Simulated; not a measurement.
# How bonds meet in amorphous SnO₂

Amorphous SnO₂ at 6.07 g/cm³. The cell comes from a melt at 5000 K, run with the pair potential of Pedone and co-workers (2006) and cooled to 300 K at 50 K/ps. After that cell and atoms were relaxed with PBE, which took the density from 6.17 to 6.07 g/cm³.

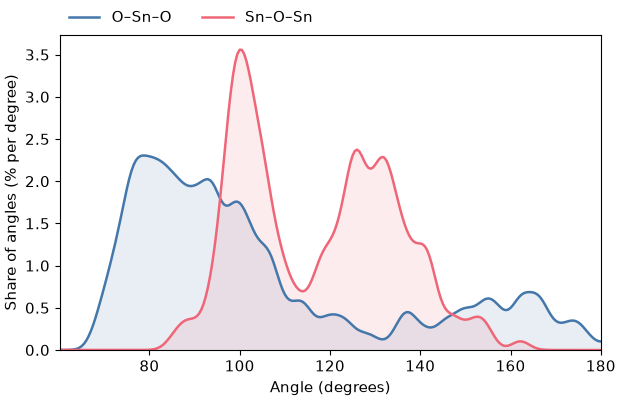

The O–Sn–O angles average 104.5° with a standard deviation of 29.2°; 23 of the 36 Sn atoms have six neighbours, 12 five and 1 seven, counted to 2.6 Å. The Sn–O–Sn angles average 117.4° with a standard deviation of 17.0°. The curves are smoothed by 2°.

Values given without a source come from calculations.

Measured cost: 9.1 min on 4 threads of Intel Xeon at 2.60GHz (Ice Lake), shared host (cell relaxation, PBE, SnO2, 108 atoms, k-mesh 1×1×1, cutoff 420 eV).
